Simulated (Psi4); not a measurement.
# A workflow on C2H5BClF (SMILES BC(F)CCl)

We compute a structure relaxation (BP86/6-31G*), then vibrational wavenumbers of C2H5BClF. Input form: an ASE script.

The results are computed with Psi4 1.11.

## (1) The structure to begin with

The species is C2H5BClF (10 atoms), meant as a singlet with charge 0. SMILES: `BC(F)CCl`. The coordinates come from a PBE0-D4/def2-TZVP (4 decimals) relaxation. This is one conformer, not always the lowest. The run starts from this shape.

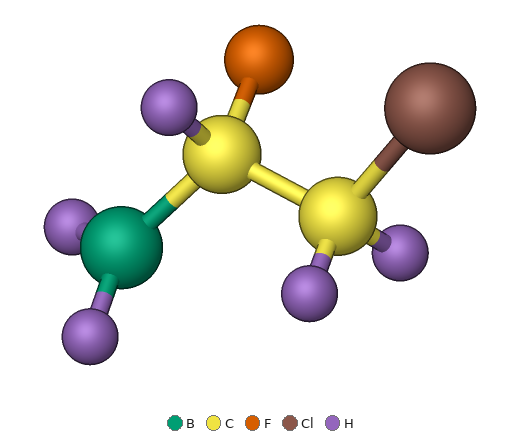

The structure, seen from a chosen angle (boron teal, carbon yellow, fluorine orange, chlorine brown, hydrogen purple).

## (2) A structure relaxation at BP86/6-31G(d) (density fitting, Cartesian functions) (run 1)

Input file c2h5bclf.sdf:

```

     RDKit          3D

 10  9  0  0  0  0  0  0  0  0999 V2000
   -1.3092   -0.7117   -0.2812 B   0  0  0  0  0  0  0  0  0  0  0  0
    0.1789   -0.4968    0.1265 C   0  0  2  0  0  0  0  0  0  0  0  0
    0.5203   -1.0803    1.3360 F   0  0  0  0  0  0  0  0  0  0  0  0
    0.6553    0.9349    0.1000 C   0  0  0  0  0  0  0  0  0  0  0  0
    2.4287    1.0678    0.2063 Cl  0  0  0  0  0  0  0  0  0  0  0  0
   -2.0103   -1.4508    0.3369 H   0  0  0  0  0  0  0  0  0  0  0  0
   -1.7074   -0.1723   -1.2706 H   0  0  0  0  0  0  0  0  0  0  0  0
    0.7285   -1.0462   -0.6651 H   0  0  0  0  0  0  0  0  0  0  0  0
    0.2485    1.4918    0.9437 H   0  0  0  0  0  0  0  0  0  0  0  0
    0.3498    1.4128   -0.8297 H   0  0  0  0  0  0  0  0  0  0  0  0
  2  1  1  0
  3  2  1  0
  4  2  1  0
  5  4  1  0
  6  1  1  0
  7  1  1  0
  2  8  1  6
  9  4  1  0
 10  4  1  0
M  END
$$$$
```

Input file run_ase.py:

```python
import numpy as np
from ase.calculators.psi4 import Psi4
from ase.io import read
from ase.optimize import BFGS

mol = read('c2h5bclf.sdf')
calc = Psi4(atoms=mol, method='bp86', basis='6-31G*', memory='1600MB', num_threads=1, charge=0, multiplicity=1, label='psi4-calc')
mol.calc = calc

opt = BFGS(mol)
done = opt.run(fmax=0.02, steps=60)
print('converged:', done)
for s, p in zip(mol.symbols, mol.positions):
    print(f'{s:2s} {p[0]:12.6f} {p[1]:12.6f} {p[2]:12.6f}')
```

Started as:

```console
$ python run_ase.py
```

psi4-calc.dat:

```text
[...]
  Running in c1 symmetry.
[...]
  Nuclear repulsion =  205.794294798940513
[...]
  Multiplicity = 1
[...]
  Nalpha       = 24
  Nbeta        = 24
[...]
    Number of basis functions: 89
[...]
   @DF-RKS iter   1:  -663.88346157302510   -3.46761e-01   6.83338e-03 ADIIS/DIIS
[...]
   @DF-RKS iter  12:  -664.08685271555919   -1.61435e-11   8.33083e-09 DIIS
[...]
    Orbital Energies [Eh]
    ---------------------
    Doubly Occupied:
       1A   -100.733713     2A    -24.280587     3A     -9.997465
       4A     -9.990970     5A     -9.180038     6A     -7.005671
       7A     -6.993865     8A     -6.993604     9A     -6.558001
      10A     -1.082082    11A     -0.785209    12A     -0.682951
      13A     -0.577012    14A     -0.479441    15A     -0.461189
      16A     -0.422614    17A     -0.398236    18A     -0.386514
      19A     -0.360392    20A     -0.321318    21A     -0.300337
      22A     -0.273933    23A     -0.260454    24A     -0.258184
[...]
  @DF-RKS Final Energy:  -664.08685271555919
   => Energetics <=
    Nuclear Repulsion Energy =            205.7942947989405127
    One-Electron Energy =               -1322.6656296146863951
    Two-Electron Energy =                 508.2338503481331600
    DFT Exchange-Correlation Energy =     -55.4493682479463246
    Empirical Dispersion Energy =           0.0000000000000000
    VV10 Nonlocal Energy =                  0.0000000000000000
    Total Energy =                       -664.0868527155591892
[...]
 Multipole Moments:
 ------------------------------------------------------------------------------------
     Multipole            Electronic (a.u.)      Nuclear  (a.u.)        Total (a.u.)
 ------------------------------------------------------------------------------------
 L = 1.  Multiply by 2.5417464519 to convert [e a0] to [Debye]
 Dipole X            :          4.7362607           -5.5547302           -0.8184695
 Dipole Y            :         -0.5025047            0.6443561            0.1418514
 Dipole Z            :          2.7074661           -3.2444020           -0.5369359
 Magnitude           :                                                    0.9890977
[...]
  -Total Gradient:
     Atom            X                  Y                   Z
    ------   -----------------  -----------------  -----------------
       1       -0.000080043215    -0.000071622838    -0.000050714067
       2       -0.000330732773     0.000039130445    -0.000188274802
       3       -0.000012130471    -0.000014526901     0.000051316977
       4       -0.000079693150    -0.000215982302     0.000002749637
       5        0.000150442757     0.000064492008    -0.000074870829
       6       -0.000054170793     0.000047902400    -0.000058227648
       7        0.000220917412     0.000119285339     0.000225410497
       8        0.000292819798    -0.000087283359     0.000145741771
       9       -0.000015215788     0.000083443359    -0.000206569256
      10       -0.000135668424    -0.000020229079     0.000273420820
[...]
```

The script printed:

```text
Step     Time          Energy          fmax
BFGS:    0 hh:mm:ss   -18070.682405        0.835855
BFGS:    1 hh:mm:ss   -18070.704788        0.511498
BFGS:    2 hh:mm:ss   -18070.719802        0.182510
BFGS:    3 hh:mm:ss   -18070.721121        0.094135
BFGS:    4 hh:mm:ss   -18070.721751        0.070228
BFGS:    5 hh:mm:ss   -18070.722386        0.088781
BFGS:    6 hh:mm:ss   -18070.722947        0.088123
BFGS:    7 hh:mm:ss   -18070.723334        0.051874
BFGS:    8 hh:mm:ss   -18070.723546        0.032725
BFGS:    9 hh:mm:ss   -18070.723652        0.025666
BFGS:   10 hh:mm:ss   -18070.723703        0.019673
converged: True
B     -1.322441    -0.718093    -0.280679
C      0.178752    -0.507140     0.128471
F      0.527408    -1.094325     1.353883
C      0.656894     0.942302     0.097743
Cl     2.469700     1.090391     0.212436
H     -2.035111    -1.462143     0.337636
H     -1.722058    -0.177227    -1.280410
H      0.729366    -1.057954    -0.679816
H      0.248541     1.504373     0.951516
H      0.353016     1.430209    -0.840639
```

It took 55 s on 1 thread of AMD EPYC 9R45 (Zen 5), shared host; peak memory 1 GiB.

Steps, from the record of the run:

```csv
step,energy from the first frame kept (eV),largest force (eV/Å)
0,0.0000,0.8359
1,-0.0224,0.5115
2,-0.0374,0.1825
3,-0.0387,0.0941
4,-0.0393,0.0702
5,-0.0400,0.0888
6,-0.0405,0.0881
7,-0.0409,0.0519
8,-0.0411,0.0327
9,-0.0412,0.0257
10,-0.0413,0.0197
```

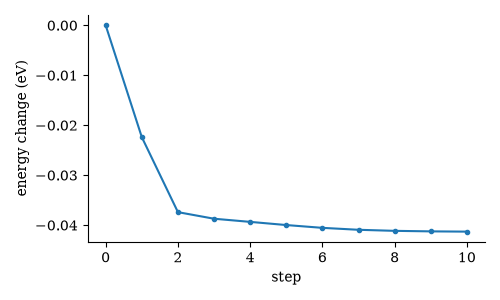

Energy along the run.

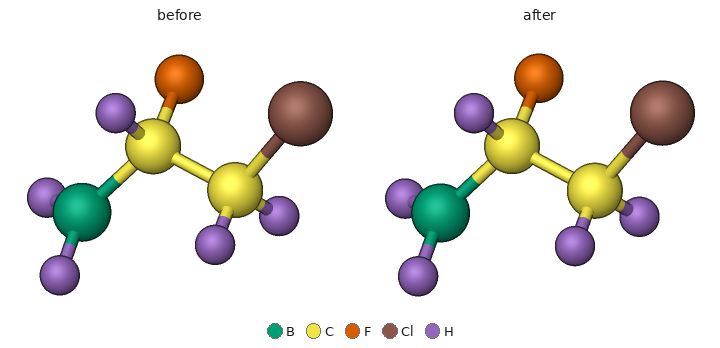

Before and after, at one scale.

After the run. Bond lengths: B1–C2 1.570 Å, C2–F3 1.403 Å, C2–C4 1.527 Å, C4–Cl5 1.822 Å, B1–H6 1.202 Å, B1–H7 1.205 Å, C2–H8 1.122 Å, C4–H9 1.101 Å, C4–H10 1.100 Å. Some angles: B1–C2–F3 114.1°, B1–C2–C4 114.9°, F3–C2–C4 109.7°, C2–C4–Cl5 112.8°, B1–C2–H8 102.4°, F3–C2–H8 107.6°, C4–C2–H8 107.3°, C2–B1–H6 121.1°, C2–B1–H7 118.2°, C2–C4–H9 110.7°.

## (3) The harmonic vibrations at BP86/6-31G(d) (density fitting, Cartesian functions) (run 2)

Input file c2h5bclf.xyz:

```xyz
10
C2H5BClF
B     -1.337382    -0.722559    -0.286311
C      0.163810    -0.511606     0.122839
F      0.512466    -1.098791     1.348251
C      0.641953     0.937836     0.092111
Cl     2.454759     1.085925     0.206804
H     -2.050053    -1.466609     0.332004
H     -1.737000    -0.181693    -1.286042
H      0.714425    -1.062420    -0.685448
H      0.233600     1.499907     0.945884
H      0.338074     1.425744    -0.846271
```

Input file run_ase.py:

```python
import numpy as np
from ase.calculators.psi4 import Psi4
from ase.io import read
from ase.vibrations import Vibrations

mol = read('c2h5bclf.xyz')
calc = Psi4(atoms=mol, method='bp86', basis='6-31G*', memory='1600MB', num_threads=1, charge=0, multiplicity=1, label='calc')
mol.calc = calc

vib = Vibrations(mol, delta=0.005)
vib.run()
vib.summary()
```

Started as:

```console
$ python run_ase.py
```

calc.dat (excerpt; [...] marks lines left out):

```text
[...]
  Running in c1 symmetry.
[...]
  Nuclear repulsion =  205.813049581095783
[...]
  Multiplicity = 1
[...]
  Nalpha       = 24
  Nbeta        = 24
[...]
    Number of basis functions: 89
[...]
   @DF-RKS iter   1:  -663.88313965178247   -3.45433e-01   6.83968e-03 DIIS/ADIIS
[...]
   @DF-RKS iter  12:  -664.08683846980273   -1.52340e-11   8.32720e-09 DIIS
[...]
  @DF-RKS Final Energy:  -664.08683846980273
   => Energetics <=
    Nuclear Repulsion Energy =            205.8130495810957825
    One-Electron Energy =               -1322.7012981441516786
    Two-Electron Energy =                 508.2522215671327785
    DFT Exchange-Correlation Energy =     -55.4508114738796607
    Empirical Dispersion Energy =           0.0000000000000000
    VV10 Nonlocal Energy =                  0.0000000000000000
    Total Energy =                       -664.0868384698027285
[...]
 Multipole Moments:
 ------------------------------------------------------------------------------------
     Multipole            Electronic (a.u.)      Nuclear  (a.u.)        Total (a.u.)
 ------------------------------------------------------------------------------------
 L = 1.  Multiply by 2.5417464519 to convert [e a0] to [Debye]
 Dipole X            :          4.7358226           -5.5547307           -0.8189081
 Dipole Y            :         -0.5019508            0.6443564            0.1424056
 Dipole Z            :          2.7026933           -3.2398152           -0.5371219
 Magnitude           :                                                    0.9896412
[...]
  -Total Gradient:
     Atom            X                  Y                   Z
    ------   -----------------  -----------------  -----------------
       1       -0.000090024327    -0.000067956144    -0.000055214925
       2       -0.000320980238     0.000027149865    -0.000194663517
       3       -0.000012622177    -0.000014554094     0.000069105041
       4       -0.000637705537     0.000750970613    -0.002328916786
       5        0.000160444935     0.000049642500    -0.000034439063
       6       -0.000052951853     0.000046388450    -0.000056748860
       7        0.000220059933     0.000113323014     0.000228185736
       8        0.000293943246    -0.000084665191     0.000147326798
       9       -0.000069044389     0.000194540961    -0.000373948018
      10        0.000465363503    -0.001069725795     0.002719367777
[...]
```

The script printed:

```text
---------------------
  #    meV     cm^-1
---------------------
  0    1.6i     13.1i
  1    0.8i      6.6i
  2    0.3i      2.7i
  3    0.1i      1.0i
  4    0.3       2.1
  5    0.7       5.7
  6   12.3      98.8
  7   19.5     157.3
  8   29.9     241.4
  9   37.3     300.5
 10   47.3     381.4
 11   53.1     428.5
 12   83.0     669.7
 13   92.6     747.1
 14   98.9     797.7
 15  104.6     843.5
 16  124.5    1003.8
 17  129.5    1044.4
 18  134.9    1087.7
 19  142.8    1151.6
 20  149.2    1203.1
 21  151.3    1220.5
 22  161.0    1298.8
 23  162.0    1306.8
 24  178.5    1439.9
 25  318.7    2570.6
 26  330.3    2663.9
 27  349.6    2819.6
 28  375.6    3029.5
 29  383.3    3091.6
---------------------
Zero-point energy: 1.835 eV
```

Wall time 5.1 min (1 thread of AMD EPYC 9R45 (Zen 5), shared host); peak memory 2.4 GiB.

## (4) Summary of results

```
                                   quantity          value
run 1, BP86/6-31G*: total energy at the end  -664.08685 Eh
          run 1, BP86/6-31G*: dipole moment         2.51 D
            run 1, BP86/6-31G*: HOMO energy       -7.03 eV
            run 1, BP86/6-31G*: LUMO energy       -2.99 eV
          run 1, BP86/6-31G*: HOMO–LUMO gap        4.04 eV
```

In words: The optimisation (run 1, BP86/6-31G*) took 10 steps and changed the energy by -0.041 eV.
